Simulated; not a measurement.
**Run report: AlNH5, geometry relaxation (part 1 of 2)**

System: AlNH5, multiplicity 2.
Method: UKS BHLYP-D4/def2-SVP.

The run did not end well. The input holds or restrains some coordinates. It belongs to a series of runs on one base structure; here: pulled along the bonds that form and break, towards end A.

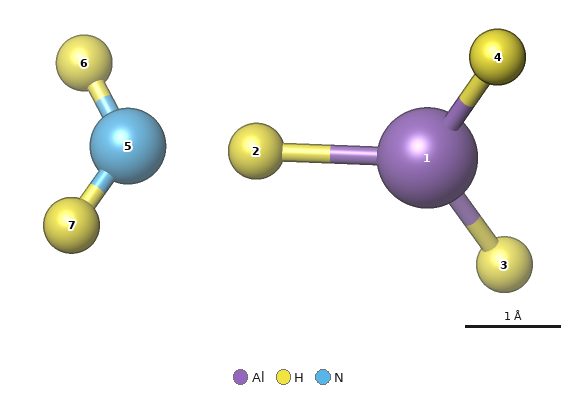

**Figure 1.** The input geometry (ball-and-stick view, seen at a tilt; atoms are numbered from 1 in the order of the input). Sticks mark near contacts. Bond lengths as drawn: Al–H 1.56 to 1.81 Å and H–N 1.06 Å.

## Input
```yaml
crystal:
  periodic: [false, false, false]
  atoms:
    - { symbol: Al, position_ang: [0.0, 0.0, 0.0] }
    - { symbol: H, position_ang: [0.0, 0.0, 1.81] }
    - { symbol: H, position_ang: [1.351, 0.0, -0.78] }
    - { symbol: H, position_ang: [-1.351, 0.0, -0.78] }
    - { symbol: "N", position_ang: [0.0, 0.0, 3.17] }
    - { symbol: H, position_ang: [-0.496, -0.7725, 3.7] }
    - { symbol: H, position_ang: [0.496, 0.7725, 3.7] }
magnetization:
  spin_polarized: true
  initial_magnetization: 1
basis:
  gaussian: { orbitals: def2-SVP }
hamiltonian:
  xc: { name: BHLYP }
  dispersion: d4
relax:
  f_tol: 0.15
  max_steps: 25
  restrain:
    - { distance: [1, 4], at: 2.26, k: 30.0 }
    - { distance: [0, 1], at: 1.56, k: 30.0 }
output:
  orbitals: {}
```

Hardware: 1 thread of Arm Neoverse V2, 24 GiB of memory available, shared host.

Command:
```bash
dft run input.yaml --threads 1 --pin off --max-ram 2048MiB --backend cpu --events-out ev --progress --plain --runs-dir out
```

## What the program printed
```
The last accepted step is kept in [file] (removed where the run ends without a failure and the disk answers)
Engine: dft, aarch64-unknown-linux-gnu
Functional definition: BHLYP
  parameter a = 0.5
  exchange = (1 - a)*b88_x + a*exact_x
  correlation = lyp_c
608 factors; integrals over basis functions are off by at most 4.2e-4 eV
mean field evaluation 1: about -8155.8200 eV, gradient 3.1e1 eV
mean field evaluation 2: about -8123.9553 eV, gradient 6.8e1 eV
mean field evaluation 4: about -8160.0776 eV, gradient 1.7e0 eV
mean field evaluation 8: about -8160.1459 eV, gradient 2.2e-1 eV
mean field evaluation 16: about -8160.1469 eV, gradient 4.4e-4 eV
mean field -8160.14689007 eV, -299.8798670640 hartree, gradient 2.4e-5 eV, S^2 0.760952; 1 other end points of the search recorded, 0 dependent functions left out
the calculation of the forces begins
reference -8160.14706115 eV, -299.8798733510 hartree; 13, 12 occupied and 44, 45 virtual orbitals, 608 factors
relax step   1: F+E_penalty+E_count = -8160.22161038 eV  Δ(F+E_penalty+E_count) = +0.000e0 eV  max|allowed force component| = 3.169e0 eV/Å  E_restraint = 13.08750000 eV  max|allowed force component, restraints' pulls added| = 3.133e1 eV/Å  Δτ_max = 0.0000 Å  (46 SCF iters, accepted)
  distance H 1 - N 4 = 1.3600 Å
  distance Al 0 - H 1 = 1.8100 Å
these checks for a lower state are left out or cut short: starts, cluster_reference, orbital_swaps, neighbouring_geometries, increment
608 factors; integrals over basis functions are off by at most 7.6e-4 eV
mean field evaluation 32: about -8159.7822 eV, gradient 2.0e-5 eV
mean field evaluation 64: about -8159.8086 eV, gradient 1.1e-5 eV
mean field -8159.80855588 eV, -299.8674335117 hartree, gradient 1.9e-9 eV, S^2 0.754223; 2 other end points of the search recorded, 0 dependent functions left out
[... from here on the field's lines of each further geometry are left out, up to the last ...]
relax step   2: F+E_penalty+E_count = -8159.88238268 eV  Δ(F+E_penalty+E_count) = +3.392e-1 eV  max|allowed force component| = 1.640e0 eV/Å  E_restraint = 4.77082502 eV  max|allowed force component, restraints' pulls added| = 1.992e1 eV/Å  Δτ_max = 0.1984 Å  (240 SCF iters, accepted)
relax step   3: F+E_penalty+E_count = -8159.96534736 eV  Δ(F+E_penalty+E_count) = -8.296e-2 eV  max|allowed force component| = 1.997e0 eV/Å  E_restraint = 2.29196177 eV  max|allowed force component, restraints' pulls added| = 1.097e1 eV/Å  Δτ_max = 0.0974 Å  (52 SCF iters, accepted)
relax step   4: F+E_penalty+E_count = -8160.20663843 eV  Δ(F+E_penalty+E_count) = -2.413e-1 eV  max|allowed force component| = 2.718e0 eV/Å  E_restraint = 0.16889014 eV  max|allowed force component, restraints' pulls added| = 1.751e0 eV/Å  Δτ_max = 0.1449 Å  (42 SCF iters, accepted)
relax step   5: F+E_penalty+E_count = -8160.69552358 eV  Δ(F+E_penalty+E_count) = -4.889e-1 eV  max|allowed force component| = 1.932e0 eV/Å  E_restraint = 0.00259138 eV  max|allowed force component, restraints' pulls added| = 1.959e0 eV/Å  Δτ_max = 0.1943 Å  (33 SCF iters, accepted)
relax step   6: F+E_penalty+E_count = -8161.01041177 eV  Δ(F+E_penalty+E_count) = -3.149e-1 eV  max|allowed force component| = 1.259e0 eV/Å  E_restraint = 0.04239894 eV  max|allowed force component, restraints' pulls added| = 6.722e-1 eV/Å  Δτ_max = 0.1949 Å  (32 SCF iters, accepted)
relax step   7: F+E_penalty+E_count = -8161.01802492 eV  Δ(F+E_penalty+E_count) = -7.613e-3 eV  max|allowed force component| = 2.901e-1 eV/Å  E_restraint = 0.00440625 eV  max|allowed force component, restraints' pulls added| = 3.036e-1 eV/Å  Δτ_max = 0.0526 Å  (35 SCF iters, accepted)
relax step   8: F+E_penalty+E_count = -8161.02025126 eV  Δ(F+E_penalty+E_count) = -2.226e-3 eV  max|allowed force component| = 4.661e-1 eV/Å  E_restraint = 0.00434660 eV  max|allowed force component, restraints' pulls added| = 9.038e-3 eV/Å  Δτ_max = 0.0094 Å  (30 SCF iters, accepted)
relax step   9: F+E_penalty+E_count = -8161.02149306 eV  Δ(F+E_penalty+E_count) = -1.242e-3 eV  max|allowed force component| = 5.613e-1 eV/Å  E_restraint = 0.00447910 eV  max|allowed force component, restraints' pulls added| = 7.678e-2 eV/Å  Δτ_max = 0.0343 Å  (35 SCF iters, accepted)
relax step  10: F+E_penalty+E_count = -8160.99950906 eV  Δ(F+E_penalty+E_count) = +2.198e-2 eV  max|allowed force component| = 2.309e0 eV/Å  E_restraint = 0.01079736 eV  max|allowed force component, restraints' pulls added| = 1.524e0 eV/Å  Δτ_max = 0.1948 Å  (37 SCF iters, rejected (line search))
relax step  11: F+E_penalty+E_count = -8161.03104268 eV  Δ(F+E_penalty+E_count) = -9.550e-3 eV  max|allowed force component| = 1.043e0 eV/Å  E_restraint = 0.00565532 eV  max|allowed force component, restraints' pulls added| = 4.950e-1 eV/Å  Δτ_max = 0.0949 Å  (34 SCF iters, accepted)
relax step  12: F+E_penalty+E_count = -8161.05964703 eV  Δ(F+E_penalty+E_count) = -2.860e-2 eV  max|allowed force component| = 9.578e-1 eV/Å  E_restraint = 0.00519891 eV  max|allowed force component, restraints' pulls added| = 4.443e-1 eV/Å  Δτ_max = 0.0999 Å  (34 SCF iters, accepted)
relax step  13: F+E_penalty+E_count = -8161.07826394 eV  Δ(F+E_penalty+E_count) = -1.862e-2 eV  max|allowed force component| = 1.589e0 eV/Å  E_restraint = 0.00988328 eV  max|allowed force component, restraints' pulls added| = 1.076e0 eV/Å  Δτ_max = 0.1472 Å  (38 SCF iters, accepted)
relax step  14: F+E_penalty+E_count = -8161.17047705 eV  Δ(F+E_penalty+E_count) = -9.221e-2 eV  max|allowed force component| = 5.385e-1 eV/Å  E_restraint = 0.00088133 eV  max|allowed force component, restraints' pulls added| = 3.751e-1 eV/Å  Δτ_max = 0.2000 Å  (34 SCF iters, accepted)
relax step  15: F+E_penalty+E_count = -8161.18737285 eV  Δ(F+E_penalty+E_count) = -1.690e-2 eV  max|allowed force component| = 4.232e-1 eV/Å  E_restraint = 0.00032033 eV  max|allowed force component, restraints' pulls added| = 3.528e-1 eV/Å  Δτ_max = 0.0683 Å  (36 SCF iters, accepted)
relax step  16: F+E_penalty+E_count = -8161.23225107 eV  Δ(F+E_penalty+E_count) = -4.488e-2 eV  max|allowed force component| = 2.513e-1 eV/Å  E_restraint = 0.02227289 eV  max|allowed force component, restraints' pulls added| = 6.385e-1 eV/Å  Δτ_max = 0.1977 Å  (33 SCF iters, accepted)
relax step  17: F+E_penalty+E_count = -8161.25704286 eV  Δ(F+E_penalty+E_count) = -2.479e-2 eV  max|allowed force component| = 2.087e-1 eV/Å  E_restraint = 0.00323195 eV  max|allowed force component, restraints' pulls added| = 4.388e-1 eV/Å  Δτ_max = 0.2000 Å  (31 SCF iters, accepted)
relax step  18: F+E_penalty+E_count = -8161.30272192 eV  Δ(F+E_penalty+E_count) = -4.568e-2 eV  max|allowed force component| = 3.093e-1 eV/Å  E_restraint = 0.00129420 eV  max|allowed force component, restraints' pulls added| = 2.098e-1 eV/Å  Δτ_max = 0.1990 Å  (33 SCF iters, accepted)
relax step  19: F+E_penalty+E_count = -8161.33146744 eV  Δ(F+E_penalty+E_count) = -2.875e-2 eV  max|allowed force component| = 7.721e-1 eV/Å  E_restraint = 0.06032987 eV  max|allowed force component, restraints' pulls added| = 1.604e0 eV/Å  Δτ_max = 0.1951 Å  (33 SCF iters, rejected (line search))
relax step  20: F+E_penalty+E_count = -8161.34188809 eV  Δ(F+E_penalty+E_count) = -3.917e-2 eV  max|allowed force component| = 3.094e-1 eV/Å  E_restraint = 0.00195979 eV  max|allowed force component, restraints' pulls added| = 2.733e-1 eV/Å  Δτ_max = 0.0960 Å  (34 SCF iters, accepted)
relax step  21: F+E_penalty+E_count = -8161.38885144 eV  Δ(F+E_penalty+E_count) = -4.696e-2 eV  max|allowed force component| = 3.577e-1 eV/Å  E_restraint = 0.00651043 eV  max|allowed force component, restraints' pulls added| = 5.623e-1 eV/Å  Δτ_max = 0.0982 Å  (33 SCF iters, accepted)
relax step  22: F+E_penalty+E_count = -8161.50042704 eV  Δ(F+E_penalty+E_count) = -1.116e-1 eV  max|allowed force component| = 4.823e-1 eV/Å  E_restraint = 0.01820865 eV  max|allowed force component, restraints' pulls added| = 1.087e0 eV/Å  Δτ_max = 0.1479 Å  (32 SCF iters, accepted)
relax step  23: F+E_penalty+E_count = -8161.77105507 eV  Δ(F+E_penalty+E_count) = -2.706e-1 eV  max|allowed force component| = 7.758e-1 eV/Å  E_restraint = 0.06720734 eV  max|allowed force component, restraints' pulls added| = 1.872e0 eV/Å  Δτ_max = 0.1959 Å  (33 SCF iters, accepted)
the calculation of the forces begins
reference -8162.11705531 eV, -299.9522693009 hartree; 13, 12 occupied and 44, 45 virtual orbitals, 608 factors
relax step  24: F+E_penalty+E_count = -8162.20827476 eV  Δ(F+E_penalty+E_count) = -4.372e-1 eV  max|allowed force component| = 7.659e-1 eV/Å  E_restraint = 0.00813104 eV  max|allowed force component, restraints' pulls added| = 8.103e-1 eV/Å  Δτ_max = 0.1937 Å  (32 SCF iters, accepted)
  distance H 1 - N 4 = 2.2567 Å
  distance Al 0 - H 1 = 1.5830 Å
these checks for a lower state are left out or cut short: starts, cluster_reference, orbital_swaps, neighbouring_geometries, increment
608 factors; integrals over basis functions are off by at most 5.0e-4 eV
mean field -8162.36957470 eV, -299.9615492176 hartree, gradient 8.9e-5 eV, S^2 0.762206; 0 other end points of the search recorded, 0 dependent functions left out
the calculation of the forces begins
reference -8162.36973164 eV, -299.9615549850 hartree; 13, 12 occupied and 44, 45 virtual orbitals, 608 factors
relax step  25: F+E_penalty+E_count = -8162.46477518 eV  Δ(F+E_penalty+E_count) = -2.565e-1 eV  max|allowed force component| = 2.260e0 eV/Å  E_restraint = 0.10375670 eV  max|allowed force component, restraints' pulls added| = 2.176e0 eV/Å  Δτ_max = 0.1953 Å  (34 SCF iters, accepted)
  distance H 1 - N 4 = 2.2654 Å
  distance Al 0 - H 1 = 1.6430 Å
```

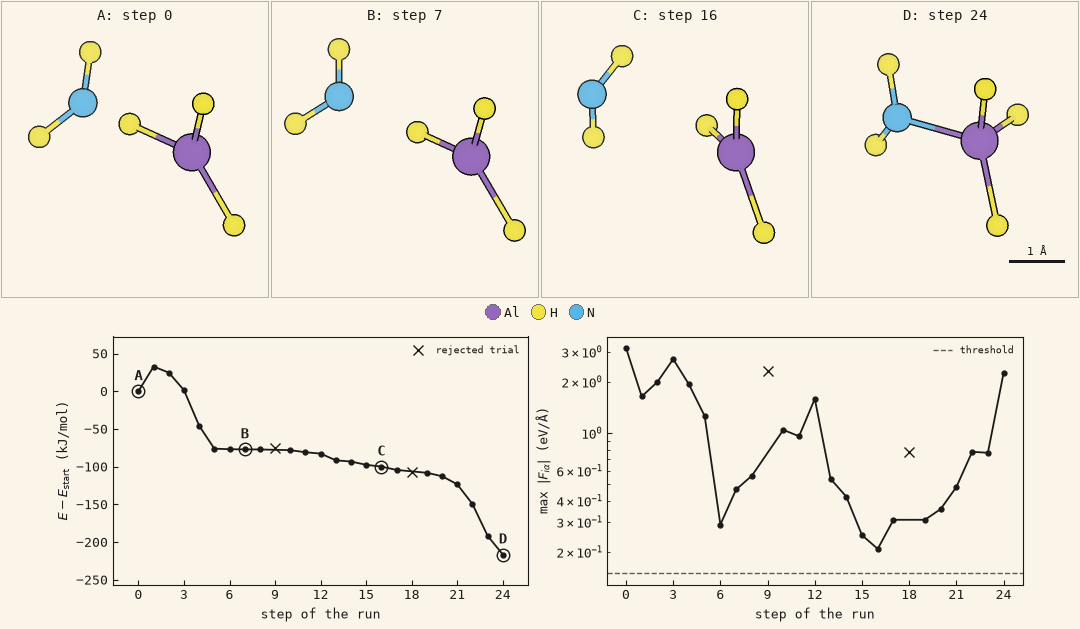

**Figure 2.** Frames of the restrained relaxation (ball-and-stick view, seen at a tilt) above the curves, on which the letters mark them (the first geometry is step 0 here and step 1 in the log).

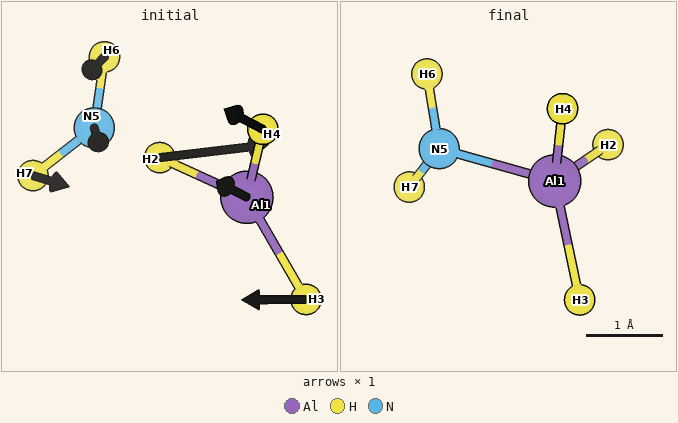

**Figure 3.** Before (left) and after (right) the restrained relaxation, at one scale (ball-and-stick view, seen at a tilt). The black arrows give the displacements, at true length. The relaxation stopped without meeting its thresholds, so the last structure isn't shown to be converged. H2 moves most after the best rigid fit: 1.60 Å. By element the largest moves are H 1.60 Å, N 0.79 Å, Al 0.73 Å. Among the contacts that change: Al1–N5 3.170 → 1.855 Å, Al1–H2 1.810 → 1.643 Å, Al1–H3 1.560 → 1.633 Å, Al1–H4 1.560 → 1.594 Å. New bonds form: Al1–N5 (3.17 → 1.86 Å). Among the angles that change: H6–N5–H7 120.0° → 101.3°, H2–Al1–H3 120.0° → 111.6°, H3–Al1–H4 120.0° → 113.3°. The energy falls by 216.4 kJ/mol in 24 geometry steps. The largest force component goes from 3.2 to 2.3 eV/Å. The line search rejected the trial steps at points 9, 18 (counted from 0) and went back. (Atoms are counted from 1 in the order of the input.)

Time and hardware: the BHLYP-D4/def2-SVP relaxation behind this (7 atoms in its input) lasted 55 s of wall time on one thread of Arm Neoverse V2. The machine was shared with other jobs. The program was a development build.
